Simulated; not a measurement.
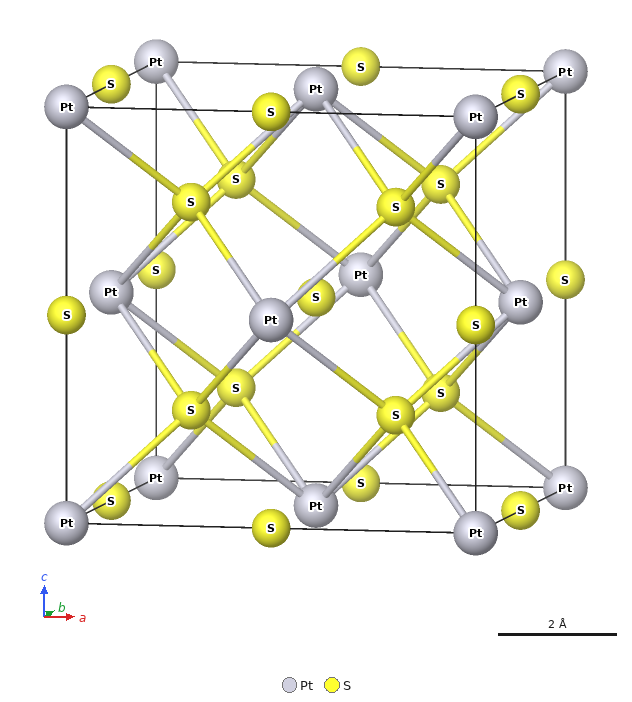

**Figure 1.** The structure (ball-and-stick view of the cell 4 times as large as that of the calculation, set on its symmetry axes, seen slightly off an axis).

# Run report: PtS$_{3}$, single-point calculation (part 1 of 3)

The run: single-point calculation of PtS$_{3}$ (Fm-3m, 4 atoms in the cell). Method and program: DFT PBE, scalar-relativistic, plane waves, PAW, spin-polarised.

The structure was made by swapping elements on the sites of another compound; it need not be a known phase. It belongs to a series of runs on one base structure; here: BiF3 (D0_3) type (Fm-3m, No. 225). Figures and captions count atoms from 1; the log counts them from 0 in places.

### Input
```yaml
crystal:
  lattice:
    - [0.0, 3.5502986989, 3.5502986989]
    - [3.5502986989, 0.0, 3.5502986989]
    - [3.5502986989, 3.5502986989, 0.0]
  atoms:
    - { symbol: Pt, position: [0.0, 0.0, 0.0], spin: 1.0 }
    - { symbol: S, position: [0.5, 0.5, 0.5] }
    - { symbol: S, position: [0.25, 0.25, 0.25] }
    - { symbol: S, position: [0.75, 0.75, 0.75] }
basis:
  ecutwfc: 420
kpoints:
  mp_grid: { grid: [4, 4, 4] }
hamiltonian:
  xc: pbe
scf:
  occupations: { method: gaussian, width: 0.1 }
  lower_state_search: "off"
output:
  forces: true
  stress: true
  eigenvalues: true
  populations: true
magnetization:
  spin_polarized: true
```

Machine: 1 thread of Arm Neoverse V2, 24 GiB of memory available, shared host.

Launch command:
```bash
dft run input.yaml --threads 1 --pin off --max-ram 2560MiB --backend cpu --events-out ev --progress --plain --runs-dir out
```

### What the program printed
```
Engine: dft, aarch64-unknown-linux-gnu
Pseudopotentials: kind: paw
Pseudopotential: Pt, paw, valence charge 18, recommended cutoff 420 eV (normal), Pt.paw
Pseudopotential: S, paw, valence charge 6, recommended cutoff 420 eV (normal), S.paw
Functional definition: PBE
  parameter kappa = 0.804
  parameter beta = 0.06672455060314922
  exchange = pbe_x(kappa = kappa, mu = beta*pi^2/3)
  correlation = pbe_c(beta = beta)
Crystal: 4 atoms, lattice volume = 89.500 Å³
Basis set: ecut = 420 eV, 1807 PW (Γ), exchange–correlation on 72×72×72 points (8 copies of the dense FFT grid, shifted against one another)
Bands: 23, of which v1, the nominal top of the filled ones, is band 18 counted from 1 (17 counted from 0)
Symmetry: 48 space group operations
Space group: Fm-3m (ITA 225), of the structure as read, at distance tolerance 4.5e-5 Å
Magnetic group: BNS 225.116 (UNI 1618), of the structure as read, at distance tolerance 4.5e-5 Å
k-points: 8 of 64
Non-local potential: Pt, projectors of the file, l = 0: 3, l = 1: 2, l = 2: 2, l = 3: 1
Non-local potential: S, projectors of the file, l = 0: 2, l = 1: 2, l = 2: 2
PAW form: soft (Blöchl's): semilocal exchange-correlation on the pseudo side does not see the compensation charge
PAW one-centre angular grid: Pt, 590 points (default); XC on 64 Gauss nodes
PAW one-centre angular grid: S, 110 points (default); XC on 64 Gauss nodes
Initial density: superposition of atomic densities (chi_scale 0.1, normalization cell)
Starting moments: Σ|m| = 1 μB on 1 of 4 sites
Initial wavefunctions: pseudopotential atomic-orbital guess
Functional: x = pbe(κ = 0.804, μ = 0.2195149727645171), c = pbe(β = 0.06672455060314922)
```

Time and hardware: the PBE single point behind this (4 atoms in its input) needed 10 s of wall time on one thread of Arm Neoverse V2. The machine was shared, and the program was a development build.
